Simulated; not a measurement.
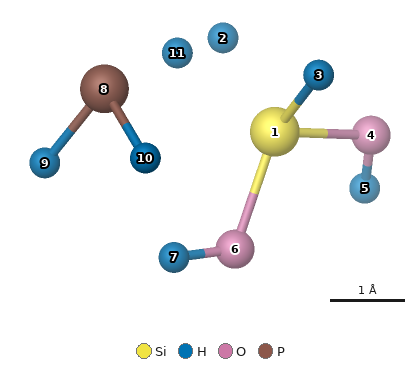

Fig. 1: The structure as given in the input (ball-and-stick view, seen at a tilt; atoms are numbered from 1 in the order of the input). Bond lengths as drawn: H–O 0.98 Å, H–P 1.45 Å, H–Si 1.49 Å and O–Si 1.70 Å.

# Molecular dynamics of SiPH7O2 (part 1 of 4)

The run: molecular dynamics of SiPH7O2. Method and program: RKS PBE-D4/cc-pVDZ.

It belongs to a series of runs on one base structure; here: dynamics from the highest image of the converged band. Figures and captions count atoms from 1; the log counts them from 0 in places.

The input:
```yaml
crystal:
  periodic: [false, false, false]
  atoms:
    - { symbol: Si, position_ang: [0.089935, -0.107506, -0.03258] }
    - { symbol: H, position_ang: [0.007113, 0.285921, 1.69713] }
    - { symbol: H, position_ang: [1.447748, 0.381718, -0.417238] }
    - { symbol: O, position_ang: [-0.850531, 1.278324, -0.326406] }
    - { symbol: H, position_ang: [-1.799534, 1.066914, -0.436107] }
    - { symbol: O, position_ang: [-0.954244, -1.278374, -0.675509] }
    - { symbol: H, position_ang: [-0.586243, -2.169377, -0.499039] }
    - { symbol: P, position_ang: [1.539365, -2.114868, 1.103886] }
    - { symbol: H, position_ang: [0.439593, -3.051719, 1.235881] }
    - { symbol: H, position_ang: [1.762381, -2.440806, -0.287782] }
    - { symbol: H, position_ang: [0.482718, -0.548126, 1.595164] }
basis:
  gaussian: { orbitals: cc-pVDZ }
hamiltonian:
  xc: pbe
  dispersion: d4
md:
  timestep: 0.5
  n_steps: 200
  ensemble: nve
  temperature: 100.0
  initial_velocities: maxwell_boltzmann
  seed: 3400
```

Command:
```bash
dft run input.yaml --threads 2 --pin off --max-ram 3072MiB --backend cpu --events-out ev --progress --plain --runs-dir out
```

The program's output:
```
Engine: dft, aarch64-unknown-linux-gnu
Functional definition: PBE
  parameter kappa = 0.804
  parameter beta = 0.06672455060314922
  exchange = pbe_x(kappa = kappa, mu = beta*pi^2/3)
  correlation = pbe_c(beta = beta)
1176 factors; their error is unknown
mean field evaluation 1: about -21351.6824 eV, gradient 7.2e1 eV
mean field evaluation 2: about -21297.1267 eV, gradient 1.7e2 eV
mean field evaluation 4: about -21360.2975 eV, gradient 1.2e1 eV
mean field evaluation 8: about -21360.7826 eV, gradient 2.3e-1 eV
mean field evaluation 16: about -21360.7374 eV, gradient 2.0e-4 eV
mean field -21360.73744958 eV, -784.9926224443 hartree, gradient 5.8e-5 eV, S^2 0.000000; 0 other end points of the search recorded, 0 dependent functions left out
the calculation of the forces begins
reference -21360.73748485 eV, -784.9926237402 hartree; 26, 26 occupied and 73, 73 virtual orbitals, 1176 factors
md step     0: t =     0.00 fs  T =   100.0 K  F+E_penalty+E_count = -21360.97010708 eV  E_kin = 0.116334 eV  conserved = -21360.85377308 eV  (28 SCF iters)
these checks for a lower state are left out or cut short: starts, cluster_reference, orbital_swaps, neighbouring_geometries, increment
1176 factors; their error is unknown
mean field -21360.73321910 eV, -784.9924669771 hartree, gradient 1.4e-5 eV, S^2 0.000000; 0 other end points of the search recorded, 0 dependent functions left out
the calculation of the forces begins
reference -21360.73325442 eV, -784.9924682750 hartree; 26, 26 occupied and 73, 73 virtual orbitals, 1176 factors
md step     1: t =     0.50 fs  T =    96.5 K  F+E_penalty+E_count = -21360.96589883 eV  E_kin = 0.112241 eV  conserved = -21360.85365741 eV  (30 SCF iters)
[... from here on the SCF iterations and repeated set-up lines of each step are left out, up to the last step ...]
md step     2: t =     1.00 fs  T =    87.2 K  F+E_penalty+E_count = -21360.95488927 eV  E_kin = 0.101497 eV  conserved = -21360.85339223 eV  (30 SCF iters)
md step     3: t =     1.50 fs  T =    75.7 K  F+E_penalty+E_count = -21360.94117170 eV  E_kin = 0.088080 eV  conserved = -21360.85309131 eV  (30 SCF iters)
md step     4: t =     2.00 fs  T =    65.8 K  F+E_penalty+E_count = -21360.92942270 eV  E_kin = 0.076548 eV  conserved = -21360.85287458 eV  (31 SCF iters)
md step     5: t =     2.50 fs  T =    60.3 K  F+E_penalty+E_count = -21360.92302489 eV  E_kin = 0.070204 eV  conserved = -21360.85282054 eV  (31 SCF iters)
md step     6: t =     3.00 fs  T =    60.1 K  F+E_penalty+E_count = -21360.92283447 eV  E_kin = 0.069898 eV  conserved = -21360.85293600 eV  (31 SCF iters)
md step     7: t =     3.50 fs  T =    63.5 K  F+E_penalty+E_count = -21360.92706131 eV  E_kin = 0.073902 eV  conserved = -21360.85315970 eV  (31 SCF iters)
md step     8: t =     4.00 fs  T =    67.8 K  F+E_penalty+E_count = -21360.93221752 eV  E_kin = 0.078824 eV  conserved = -21360.85339360 eV  (31 SCF iters)
md step     9: t =     4.50 fs  T =    69.7 K  F+E_penalty+E_count = -21360.93466040 eV  E_kin = 0.081120 eV  conserved = -21360.85354070 eV  (31 SCF iters)
md step    10: t =     5.00 fs  T =    67.6 K  F+E_penalty+E_count = -21360.93213429 eV  E_kin = 0.078600 eV  conserved = -21360.85353394 eV  (31 SCF iters)
md step    11: t =     5.50 fs  T =    61.4 K  F+E_penalty+E_count = -21360.92480967 eV  E_kin = 0.071446 eV  conserved = -21360.85336403 eV  (31 SCF iters)
md step    12: t =     6.00 fs  T =    53.5 K  F+E_penalty+E_count = -21360.91539021 eV  E_kin = 0.062292 eV  conserved = -21360.85309775 eV  (31 SCF iters)
md step    13: t =     6.50 fs  T =    47.4 K  F+E_penalty+E_count = -21360.90802596 eV  E_kin = 0.055159 eV  conserved = -21360.85286659 eV  (31 SCF iters)
md step    14: t =     7.00 fs  T =    46.0 K  F+E_penalty+E_count = -21360.90627410 eV  E_kin = 0.053473 eV  conserved = -21360.85280148 eV  (25 SCF iters)
md step    15: t =     7.50 fs  T =    50.0 K  F+E_penalty+E_count = -21360.91111865 eV  E_kin = 0.058173 eV  conserved = -21360.85294538 eV  (31 SCF iters)
md step    16: t =     8.00 fs  T =    57.7 K  F+E_penalty+E_count = -21360.92033512 eV  E_kin = 0.067117 eV  conserved = -21360.85321800 eV  (31 SCF iters)
md step    17: t =     8.50 fs  T =    65.5 K  F+E_penalty+E_count = -21360.92970157 eV  E_kin = 0.076231 eV  conserved = -21360.85347041 eV  (31 SCF iters)
md step    18: t =     9.00 fs  T =    70.2 K  F+E_penalty+E_count = -21360.93527274 eV  E_kin = 0.081697 eV  conserved = -21360.85357577 eV  (30 SCF iters)
md step    19: t =     9.50 fs  T =    70.4 K  F+E_penalty+E_count = -21360.93534987 eV  E_kin = 0.081860 eV  conserved = -21360.85349009 eV  (31 SCF iters)
md step    20: t =    10.00 fs  T =    67.0 K  F+E_penalty+E_count = -21360.93120261 eV  E_kin = 0.077945 eV  conserved = -21360.85325771 eV  (31 SCF iters)
md step    21: t =    10.50 fs  T =    63.1 K  F+E_penalty+E_count = -21360.92640735 eV  E_kin = 0.073425 eV  conserved = -21360.85298218 eV  (31 SCF iters)
md step    22: t =    11.00 fs  T =    62.3 K  F+E_penalty+E_count = -21360.92523768 eV  E_kin = 0.072456 eV  conserved = -21360.85278168 eV  (31 SCF iters)
md step    23: t =    11.50 fs  T =    67.1 K  F+E_penalty+E_count = -21360.93081930 eV  E_kin = 0.078080 eV  conserved = -21360.85273932 eV  (31 SCF iters)
md step    24: t =    12.00 fs  T =    78.2 K  F+E_penalty+E_count = -21360.94382550 eV  E_kin = 0.090956 eV  conserved = -21360.85286907 eV  (31 SCF iters)
md step    25: t =    12.50 fs  T =    93.8 K  F+E_penalty+E_count = -21360.96224810 eV  E_kin = 0.109134 eV  conserved = -21360.85311421 eV  (31 SCF iters)
md step    26: t =    13.00 fs  T =   110.8 K  F+E_penalty+E_count = -21360.98227219 eV  E_kin = 0.128895 eV  conserved = -21360.85337744 eV  (31 SCF iters)
md step    27: t =    13.50 fs  T =   125.7 K  F+E_penalty+E_count = -21360.99980571 eV  E_kin = 0.146247 eV  conserved = -21360.85355892 eV  (31 SCF iters)
md step    28: t =    14.00 fs  T =   136.2 K  F+E_penalty+E_count = -21361.01206614 eV  E_kin = 0.158480 eV  conserved = -21360.85358611 eV  (31 SCF iters)
md step    29: t =    14.50 fs  T =   142.1 K  F+E_penalty+E_count = -21361.01872594 eV  E_kin = 0.165289 eV  conserved = -21360.85343676 eV  (31 SCF iters)
md step    30: t =    15.00 fs  T =   145.3 K  F+E_penalty+E_count = -21361.02221909 eV  E_kin = 0.169057 eV  conserved = -21360.85316212 eV  (30 SCF iters)
md step    31: t =    15.50 fs  T =   149.6 K  F+E_penalty+E_count = -21361.02688914 eV  E_kin = 0.174003 eV  conserved = -21360.85288630 eV  (30 SCF iters)
md step    32: t =    16.00 fs  T =   158.4 K  F+E_penalty+E_count = -21361.03704872 eV  E_kin = 0.184295 eV  conserved = -21360.85275403 eV  (30 SCF iters)
md step    33: t =    16.50 fs  T =   173.6 K  F+E_penalty+E_count = -21361.05477816 eV  E_kin = 0.201937 eV  conserved = -21360.85284107 eV  (30 SCF iters)
md step    34: t =    17.00 fs  T =   194.0 K  F+E_penalty+E_count = -21361.07879681 eV  E_kin = 0.225700 eV  conserved = -21360.85309719 eV  (30 SCF iters)
md step    35: t =    17.50 fs  T =   216.5 K  F+E_penalty+E_count = -21361.10522232 eV  E_kin = 0.251842 eV  conserved = -21360.85337996 eV  (30 SCF iters)
md step    36: t =    18.00 fs  T =   237.4 K  F+E_penalty+E_count = -21361.12972691 eV  E_kin = 0.276180 eV  conserved = -21360.85354698 eV  (29 SCF iters)
md step    37: t =    18.50 fs  T =   254.6 K  F+E_penalty+E_count = -21361.14972548 eV  E_kin = 0.296195 eV  conserved = -21360.85353036 eV  (28 SCF iters, 3 dispersion substeps)
md step    38: t =    19.00 fs  T =   268.3 K  F+E_penalty+E_count = -21361.16545466 eV  E_kin = 0.312099 eV  conserved = -21360.85335565 eV  (30 SCF iters, 3 dispersion substeps)
md step    39: t =    19.50 fs  T =   280.7 K  F+E_penalty+E_count = -21361.17962296 eV  E_kin = 0.326508 eV  conserved = -21360.85311494 eV  (29 SCF iters, 3 dispersion substeps)
md step    40: t =    20.00 fs  T =   294.9 K  F+E_penalty+E_count = -21361.19598801 eV  E_kin = 0.343064 eV  conserved = -21360.85292434 eV  (30 SCF iters, 3 dispersion substeps)
md step    41: t =    20.50 fs  T =   313.5 K  F+E_penalty+E_count = -21361.21754443 eV  E_kin = 0.364669 eV  conserved = -21360.85287523 eV  (29 SCF iters, 3 dispersion substeps)
md step    42: t =    21.00 fs  T =   337.0 K  F+E_penalty+E_count = -21361.24509465 eV  E_kin = 0.392099 eV  conserved = -21360.85299542 eV  (29 SCF iters, 3 dispersion substeps)
md step    43: t =    21.50 fs  T =   364.1 K  F+E_penalty+E_count = -21361.27680789 eV  E_kin = 0.423569 eV  conserved = -21360.85323871 eV  (29 SCF iters, 3 dispersion substeps)
md step    44: t =    22.00 fs  T =   391.5 K  F+E_penalty+E_count = -21361.30892507 eV  E_kin = 0.455416 eV  conserved = -21360.85350873 eV  (30 SCF iters, 3 dispersion substeps)
md step    45: t =    22.50 fs  T =   415.7 K  F+E_penalty+E_count = -21361.33725524 eV  E_kin = 0.483557 eV  conserved = -21360.85369857 eV  (30 SCF iters, 3 dispersion substeps)
md step    46: t =    23.00 fs  T =   434.2 K  F+E_penalty+E_count = -21361.35885481 eV  E_kin = 0.505129 eV  conserved = -21360.85372575 eV  (30 SCF iters, 3 dispersion substeps)
md step    47: t =    23.50 fs  T =   446.8 K  F+E_penalty+E_count = -21361.37331646 eV  E_kin = 0.519754 eV  conserved = -21360.85356228 eV  (30 SCF iters, 3 dispersion substeps)
md step    48: t =    24.00 fs  T =   455.5 K  F+E_penalty+E_count = -21361.38318622 eV  E_kin = 0.529927 eV  conserved = -21360.85325931 eV  (30 SCF iters, 3 dispersion substeps)
md step    49: t =    24.50 fs  T =   464.3 K  F+E_penalty+E_count = -21361.39313763 eV  E_kin = 0.540189 eV  conserved = -21360.85294831 eV  (30 SCF iters, 3 dispersion substeps)
md step    50: t =    25.00 fs  T =   477.2 K  F+E_penalty+E_count = -21361.40793109 eV  E_kin = 0.555143 eV  conserved = -21360.85278835 eV  (29 SCF iters, 3 dispersion substeps)
md step    51: t =    25.50 fs  T =   496.1 K  F+E_penalty+E_count = -21361.42999676 eV  E_kin = 0.577128 eV  conserved = -21360.85286892 eV  (30 SCF iters, 3 dispersion substeps)
md step    52: t =    26.00 fs  T =   520.0 K  F+E_penalty+E_count = -21361.45808481 eV  E_kin = 0.604941 eV  conserved = -21360.85314388 eV  (31 SCF iters, 3 dispersion substeps)
md step    53: t =    26.50 fs  T =   545.4 K  F+E_penalty+E_count = -21361.48794685 eV  E_kin = 0.634485 eV  conserved = -21360.85346209 eV  (31 SCF iters, 3 dispersion substeps)
md step    54: t =    27.00 fs  T =   568.1 K  F+E_penalty+E_count = -21361.51461319 eV  E_kin = 0.660947 eV  conserved = -21360.85366656 eV  (31 SCF iters, 3 dispersion substeps)
md step    55: t =    27.50 fs  T =   585.5 K  F+E_penalty+E_count = -21361.53481027 eV  E_kin = 0.681133 eV  conserved = -21360.85367721 eV  (31 SCF iters, 3 dispersion substeps)
md step    56: t =    28.00 fs  T =   597.2 K  F+E_penalty+E_count = -21361.54824821 eV  E_kin = 0.694737 eV  conserved = -21360.85351121 eV  (31 SCF iters, 3 dispersion substeps)
md step    57: t =    28.50 fs  T =   605.3 K  F+E_penalty+E_count = -21361.55740950 eV  E_kin = 0.704154 eV  conserved = -21360.85325572 eV  (31 SCF iters, 3 dispersion substeps)
md step    58: t =    29.00 fs  T =   613.1 K  F+E_penalty+E_count = -21361.56621562 eV  E_kin = 0.713191 eV  conserved = -21360.85302443 eV  (29 SCF iters, 3 dispersion substeps)
md step    59: t =    29.50 fs  T =   623.5 K  F+E_penalty+E_count = -21361.57825461 eV  E_kin = 0.725343 eV  conserved = -21360.85291202 eV  (31 SCF iters, 3 dispersion substeps)
md step    60: t =    30.00 fs  T =   638.1 K  F+E_penalty+E_count = -21361.59529339 eV  E_kin = 0.742335 eV  conserved = -21360.85295860 eV  (31 SCF iters, 3 dispersion substeps)
md step    61: t =    30.50 fs  T =   656.3 K  F+E_penalty+E_count = -21361.61664672 eV  E_kin = 0.763512 eV  conserved = -21360.85313488 eV  (31 SCF iters, 3 dispersion substeps)
md step    62: t =    31.00 fs  T =   675.9 K  F+E_penalty+E_count = -21361.63962313 eV  E_kin = 0.786265 eV  conserved = -21360.85335857 eV  (31 SCF iters, 3 dispersion substeps)
md step    63: t =    31.50 fs  T =   693.9 K  F+E_penalty+E_count = -21361.66080119 eV  E_kin = 0.807271 eV  conserved = -21360.85353026 eV  (31 SCF iters, 3 dispersion substeps)
md step    64: t =    32.00 fs  T =   708.3 K  F+E_penalty+E_count = -21361.67758221 eV  E_kin = 0.824012 eV  conserved = -21360.85357028 eV  (30 SCF iters, 3 dispersion substeps)
md step    65: t =    32.50 fs  T =   718.6 K  F+E_penalty+E_count = -21361.68943135 eV  E_kin = 0.835984 eV  conserved = -21360.85344781 eV  (30 SCF iters, 3 dispersion substeps)
md step    66: t =    33.00 fs  T =   726.5 K  F+E_penalty+E_count = -21361.69833092 eV  E_kin = 0.845129 eV  conserved = -21360.85320226 eV  (30 SCF iters, 3 dispersion substeps)
md step    67: t =    33.50 fs  T =   735.1 K  F+E_penalty+E_count = -21361.70812319 eV  E_kin = 0.855179 eV  conserved = -21360.85294389 eV  (30 SCF iters, 3 dispersion substeps)
md step    68: t =    34.00 fs  T =   747.8 K  F+E_penalty+E_count = -21361.72278146 eV  E_kin = 0.869971 eV  conserved = -21360.85281007 eV  (30 SCF iters, 3 dispersion substeps)
md step    69: t =    34.50 fs  T =   766.3 K  F+E_penalty+E_count = -21361.74431945 eV  E_kin = 0.891437 eV  conserved = -21360.85288223 eV  (30 SCF iters, 3 dispersion substeps)
md step    70: t =    35.00 fs  T =   789.5 K  F+E_penalty+E_count = -21361.77157298 eV  E_kin = 0.918446 eV  conserved = -21360.85312706 eV  (30 SCF iters, 3 dispersion substeps)
md step    71: t =    35.50 fs  T =   814.3 K  F+E_penalty+E_count = -21361.80071216 eV  E_kin = 0.947294 eV  conserved = -21360.85341797 eV  (30 SCF iters, 3 dispersion substeps)
md step    72: t =    36.00 fs  T =   836.9 K  F+E_penalty+E_count = -21361.82716056 eV  E_kin = 0.973541 eV  conserved = -21360.85361944 eV  (31 SCF iters, 3 dispersion substeps)
md step    73: t =    36.50 fs  T =   854.5 K  F+E_penalty+E_count = -21361.84769187 eV  E_kin = 0.994035 eV  conserved = -21360.85365702 eV  (30 SCF iters, 3 dispersion substeps)
md step    74: t =    37.00 fs  T =   866.6 K  F+E_penalty+E_count = -21361.86163644 eV  E_kin = 1.008105 eV  conserved = -21360.85353168 eV  (30 SCF iters, 3 dispersion substeps)
md step    75: t =    37.50 fs  T =   874.7 K  F+E_penalty+E_count = -21361.87091608 eV  E_kin = 1.017616 eV  conserved = -21360.85330008 eV  (30 SCF iters, 3 dispersion substeps)
md step    76: t =    38.00 fs  T =   882.0 K  F+E_penalty+E_count = -21361.87917305 eV  E_kin = 1.026124 eV  conserved = -21360.85304949 eV  (30 SCF iters, 3 dispersion substeps)
md step    77: t =    38.50 fs  T =   891.8 K  F+E_penalty+E_count = -21361.89038089 eV  E_kin = 1.037506 eV  conserved = -21360.85287444 eV  (30 SCF iters, 3 dispersion substeps)
md step    78: t =    39.00 fs  T =   906.4 K  F+E_penalty+E_count = -21361.90734535 eV  E_kin = 1.054501 eV  conserved = -21360.85284392 eV  (29 SCF iters, 3 dispersion substeps)
md step    79: t =    39.50 fs  T =   926.3 K  F+E_penalty+E_count = -21361.93061935 eV  E_kin = 1.077650 eV  conserved = -21360.85296929 eV  (30 SCF iters, 3 dispersion substeps)
md step    80: t =    40.00 fs  T =   950.0 K  F+E_penalty+E_count = -21361.95831646 eV  E_kin = 1.105119 eV  conserved = -21360.85319715 eV  (28 SCF iters, 3 dispersion substeps)
md step    81: t =    40.50 fs  T =   974.3 K  F+E_penalty+E_count = -21361.98693279 eV  E_kin = 1.133499 eV  conserved = -21360.85343336 eV  (29 SCF iters, 3 dispersion substeps)
md step    82: t =    41.00 fs  T =   996.5 K  F+E_penalty+E_count = -21362.01281323 eV  E_kin = 1.159232 eV  conserved = -21360.85358147 eV  (30 SCF iters, 3 dispersion substeps)
md step    83: t =    41.50 fs  T =  1014.4 K  F+E_penalty+E_count = -21362.03366535 eV  E_kin = 1.180088 eV  conserved = -21360.85357689 eV  (30 SCF iters, 3 dispersion substeps)
md step    84: t =    42.00 fs  T =  1028.2 K  F+E_penalty+E_count = -21362.04956286 eV  E_kin = 1.196149 eV  conserved = -21360.85341430 eV  (29 SCF iters, 3 dispersion substeps)
md step    85: t =    42.50 fs  T =  1040.0 K  F+E_penalty+E_count = -21362.06300098 eV  E_kin = 1.209838 eV  conserved = -21360.85316304 eV  (29 SCF iters, 3 dispersion substeps)
md step    86: t =    43.00 fs  T =  1052.9 K  F+E_penalty+E_count = -21362.07778988 eV  E_kin = 1.224838 eV  conserved = -21360.85295176 eV  (29 SCF iters, 3 dispersion substeps)
md step    87: t =    43.50 fs  T =  1069.5 K  F+E_penalty+E_count = -21362.09708836 eV  E_kin = 1.244186 eV  conserved = -21360.85290279 eV  (29 SCF iters, 3 dispersion substeps)
md step    88: t =    44.00 fs  T =  1090.4 K  F+E_penalty+E_count = -21362.12157085 eV  E_kin = 1.268518 eV  conserved = -21360.85305259 eV  (29 SCF iters, 3 dispersion substeps)
md step    89: t =    44.50 fs  T =  1113.7 K  F+E_penalty+E_count = -21362.14889135 eV  E_kin = 1.295566 eV  conserved = -21360.85332546 eV  (30 SCF iters, 3 dispersion substeps)
md step    90: t =    45.00 fs  T =  1135.7 K  F+E_penalty+E_count = -21362.17484211 eV  E_kin = 1.321261 eV  conserved = -21360.85358095 eV  (29 SCF iters, 3 dispersion substeps)
md step    91: t =    45.50 fs  T =  1153.4 K  F+E_penalty+E_count = -21362.19550348 eV  E_kin = 1.341809 eV  conserved = -21360.85369472 eV  (29 SCF iters, 3 dispersion substeps)
md step    92: t =    46.00 fs  T =  1165.2 K  F+E_penalty+E_count = -21362.20917436 eV  E_kin = 1.355559 eV  conserved = -21360.85361491 eV  (30 SCF iters, 3 dispersion substeps)
md step    93: t =    46.50 fs  T =  1172.3 K  F+E_penalty+E_count = -21362.21718884 eV  E_kin = 1.363811 eV  conserved = -21360.85337786 eV  (30 SCF iters, 3 dispersion substeps)
md step    94: t =    47.00 fs  T =  1177.9 K  F+E_penalty+E_count = -21362.22334769 eV  E_kin = 1.370259 eV  conserved = -21360.85308899 eV  (30 SCF iters, 3 dispersion substeps)
md step    95: t =    47.50 fs  T =  1185.7 K  F+E_penalty+E_count = -21362.23225482 eV  E_kin = 1.379376 eV  conserved = -21360.85287886 eV  (30 SCF iters, 3 dispersion substeps)
md step    96: t =    48.00 fs  T =  1198.6 K  F+E_penalty+E_count = -21362.24727558 eV  E_kin = 1.394433 eV  conserved = -21360.85284242 eV  (30 SCF iters, 3 dispersion substeps)
md step    97: t =    48.50 fs  T =  1217.2 K  F+E_penalty+E_count = -21362.26904679 eV  E_kin = 1.416051 eV  conserved = -21360.85299541 eV  (30 SCF iters, 3 dispersion substeps)
md step    98: t =    49.00 fs  T =  1239.5 K  F+E_penalty+E_count = -21362.29521632 eV  E_kin = 1.441945 eV  conserved = -21360.85327157 eV  (29 SCF iters, 3 dispersion substeps)
md step    99: t =    49.50 fs  T =  1261.8 K  F+E_penalty+E_count = -21362.32146090 eV  E_kin = 1.467902 eV  conserved = -21360.85355881 eV  (30 SCF iters, 3 dispersion substeps)
md step   100: t =    50.00 fs  T =  1280.4 K  F+E_penalty+E_count = -21362.34324567 eV  E_kin = 1.489501 eV  conserved = -21360.85374423 eV  (30 SCF iters, 3 dispersion substeps)
md step   101: t =    50.50 fs  T =  1292.7 K  F+E_penalty+E_count = -21362.35761952 eV  E_kin = 1.503870 eV  conserved = -21360.85374919 eV  (30 SCF iters, 3 dispersion substeps)
md step   102: t =    51.00 fs  T =  1298.8 K  F+E_penalty+E_count = -21362.36446068 eV  E_kin = 1.510903 eV  conserved = -21360.85355769 eV  (29 SCF iters, 3 dispersion substeps)
```

Time and hardware: the PBE-D4/cc-pVDZ dynamics run behind this (11 atoms in its input) needed 5.2 min on 2 threads of Arm Neoverse V2, with a peak memory of 0.14 GiB. The host was shared, so the time is rough. The program was a development build.
